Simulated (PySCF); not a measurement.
Run report: C₄H₈O, NMR shielding calculation

The run: NMR shielding calculation of C₄H₈O (2-butanone). Method and program: GIAO PBE0/pcSseg-1 NMR shielding, non-relativistic, gas phase (PySCF 2.14.0).

The geometry comes from this level: GFN2-xTB, NEB image 0 of 0 to 8. It belongs to a series of runs on one base structure; here: NEB image 0 of 0 to 8. Figures and captions count atoms from 1; the log counts them from 0 in places.

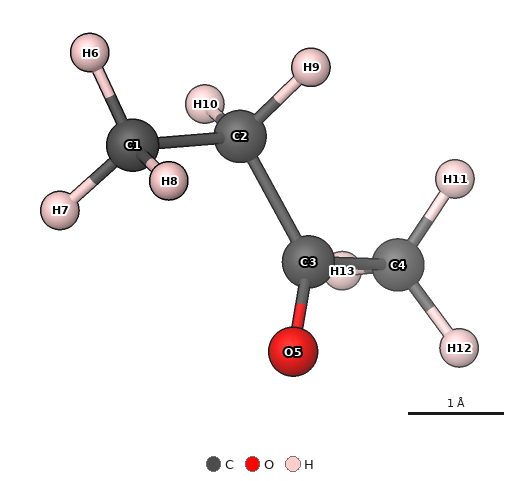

**Figure 1.** The structure (ball-and-stick view, seen at a tilt; atoms are numbered from 1 in the order of the input).

Input:
```
{"job": {"kind": "nmr", "xc": "PBE0", "basis": "pcSseg-1", "pop": false}, "charge": 0, "multiplicity": 1}
C     -1.897300     0.098700    -0.127300
C     -0.431600     0.344600    -0.459900
C      0.502500    -0.222700     0.590000
C      1.955700    -0.246400     0.178800
O      0.124600    -0.621600     1.660600
H     -2.542600     0.574400    -0.861600
H     -2.107300    -0.968000    -0.115400
H     -2.126400     0.497600     0.857500
H     -0.235900     1.419300    -0.516700
H     -0.174600    -0.082900    -1.431300
H      2.240500     0.692800    -0.287600
H      2.585700    -0.441000     1.042400
H      2.102500    -1.044300    -0.547200
```

The first line tells a small driver script what to run in PySCF; the rest is the geometry in Å.

Run on 1 CPU thread, shared host.

Launched with:
```bash
OMP_NUM_THREADS=1 python <driver script> task.json out
```

What the program printed:
```
coarse grid: 10392 points
cycle   1  E = -231.9967259066  dE =  5.163e-01  |g| = 7.904e-01  |ddm| = 3.009e+00
cycle   2  E = -231.6494724759  dE =  3.473e-01  |g| = 1.560e+00  |ddm| = 2.405e+00
cycle   3  E = -232.1192094034  dE = -4.697e-01  |g| = 1.684e-01  |ddm| = 1.873e+00
cycle   4  E = -232.1256344265  dE = -6.425e-03  |g| = 4.780e-02  |ddm| = 1.544e-01
cycle   5  E = -232.1261467493  dE = -5.123e-04  |g| = 7.502e-03  |ddm| = 3.945e-02
cycle   6  E = -232.1261572382  dE = -1.049e-05  |g| = 2.911e-03  |ddm| = 6.651e-03
cycle   7  E = -232.1261590474  dE = -1.809e-06  |g| = 6.851e-04  |ddm| = 3.430e-03
final grid: 99016 points
cycle   8  E = -232.1675165136  dE = -1.239e-05  |g| = 1.237e-02  |ddm| = 2.074e-02
cycle   9  E = -232.1674429046  dE =  7.361e-05  |g| = 2.336e-02  |ddm| = 2.557e-02
cycle  10  E = -232.1675463812  dE = -1.035e-04  |g| = 2.242e-03  |ddm| = 1.820e-02
cycle  11  E = -232.1675474606  dE = -1.079e-06  |g| = 1.201e-04  |ddm| = 1.738e-03
cycle  12  E = -232.1675474633  dE = -2.705e-09  |g| = 5.777e-05  |ddm| = 2.109e-04
cycle  13  E = -232.1675474641  dE = -7.934e-10  |g| = 1.176e-05  |ddm| = 6.132e-05
```

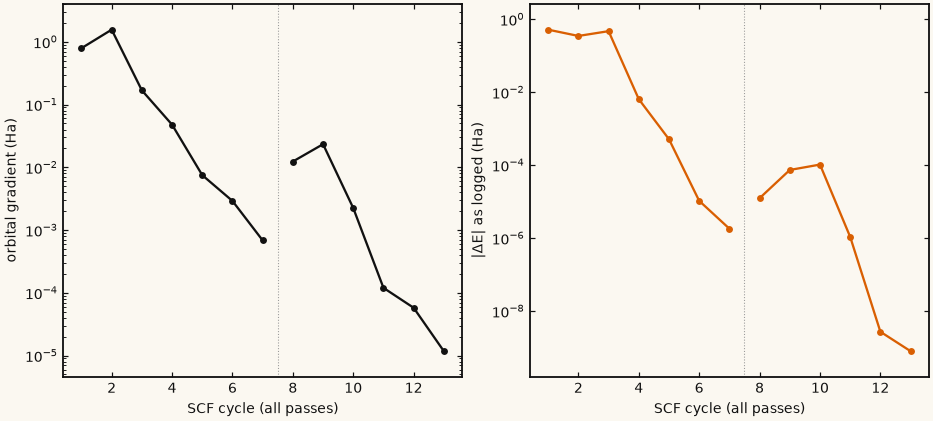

**Figure 2.** Convergence of the self-consistent field: orbital gradient and size of the energy change against the SCF cycle. The dotted line marks the change from a coarse to the final integration grid. The first 7 cycles use a coarse grid, the final grid takes over at cycle 8, and the field converges after 13 cycles in all.

```
converged SCF energy = -232.1675474641

GIAO shielding tensors (ppm)
atom      isotropic    diamagn.    paramagn.     s11        s22        s33       span
  0 C      177.387     245.768     -68.382    172.476    175.600    184.084     11.609
  1 C      147.497     254.145    -106.648    125.696    138.411    178.384     52.688
  2 C      -24.776     249.840    -274.616   -109.757    -66.301    101.731    211.489
  3 C      154.799     252.017     -97.219    134.329    137.245    192.823     58.493
  4 O     -331.901     401.400    -733.301   -931.892   -426.629    362.818   1294.710
  5 H       30.940      28.731       2.209     26.422     28.715     37.682     11.260
  6 H       30.840      29.880       0.961     26.911     28.436     37.173     10.262
  7 H       30.212      29.828       0.384     26.051     28.261     36.322     10.271
  8 H       29.531      32.078      -2.547     25.440     29.681     33.472      8.032
  9 H       29.261      32.800      -3.538     25.097     29.508     33.179      8.082
 10 H       29.450      30.326      -0.876     26.222     29.882     32.245      6.022
 11 H       29.749      29.092       0.657     26.356     27.938     34.954      8.598
 12 H       29.622      29.859      -0.237     26.810     28.739     33.317      6.507
```

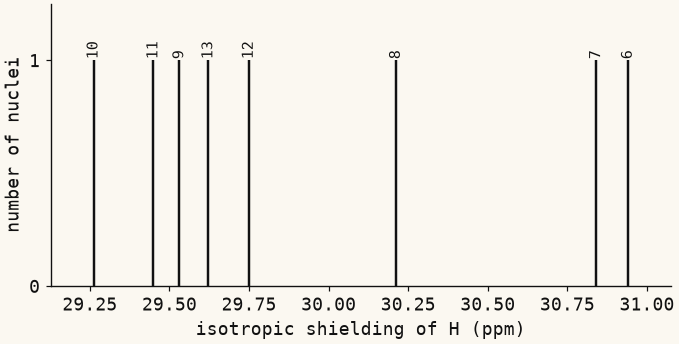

**Figure 3.** Isotropic shieldings of the hydrogen nuclei in this fixed geometry, labelled by atom number; shielding grows to the right, so chemical shift grows to the left. The least shielded is H10 (29.3 ppm), the most shielded H6 (30.9 ppm).

Key numbers:

- outcome: converged
- total energy: −232.167547 hartree
- HOMO: −7.21 eV
- LUMO: −0.24 eV
- dipole moment: 2.85 D
- isotropic shielding, C: −24.8 to 177.4 ppm
- isotropic shielding, O: −331.9 ppm
- isotropic shielding, H: 29.3 to 30.9 ppm
- wall time: 22 s
- peak memory: 0.56 GiB

Hardware: one thread of Intel Xeon at 2.5 GHz. The machine was shared with other jobs.
